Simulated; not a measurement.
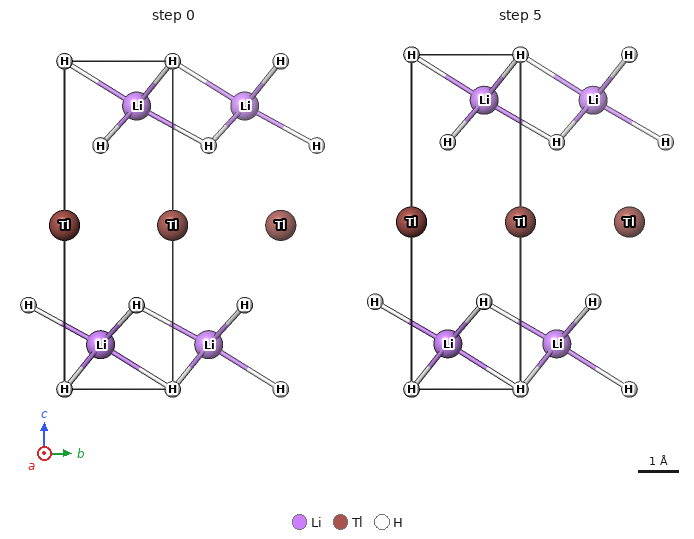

The structure of crystalline Li2TlH3 (built on the Sn2GeTe3-164 type type) before (left) and after (right) a relaxation, at one scale.

A ball-and-stick model of the cell of the calculation, repeated 1 × 2 × 1 with one cell outlined, seen along the a axis.

Level of theory: DFT, r2SCAN+rVV10, plane waves, PAW. (plane-wave cutoff 500 eV; k-point mesh 12 × 12 × 4; occupations fermi dirac; smearing width 0.03 eV; no spin polarisation; cell and atoms relaxed; force threshold 0.01 eV/Å; at most 120 steps)

Q: Summarise the run.

A: The largest moves relative to the cell, 0.043 Å, are those of H atoms. Largest moves by element: H 0.043 Å, Li 0.002 Å. Tl stays in place. Cell: a = b 3.143 → 3.167 Å (+0.8 %), c 8.260 → 8.427 Å (+2.0 %). Volume +3.6 %. Near-neighbour distances that change, for instance: H–Li 2.069 → 2.113 Å, H–Li 2.135 → 2.158 Å. The space group stays P-3m1 (No. 164). After 4 accepted moves (5 points after the start) the energy has fallen by 11.9 meV per cell of the calculation. Largest force component: 0.065 eV/Å at the start, 0.0011 eV/Å at the end. Pressure: 1.07 GPa at the start and 0.01 GPa at the end. At 1 point the geometry stayed and the basis and grid were re-selected for the new cell (energy shift of 0.4 meV per cell of the calculation at most each time).

Time and hardware: the r2SCAN+rVV10 relaxation behind this (6 atoms in its input) needed 25 s (wall time) on 2 threads of AMD EPYC 7R13 (Zen 3), with a peak memory of 0.88 GiB. Command: `dft run input.yaml --threads 2 --pin off --max-ram 20275MiB --backend cpu --events-out ev --progress --plain --runs-dir out`. The host was shared, and the program was a development build.
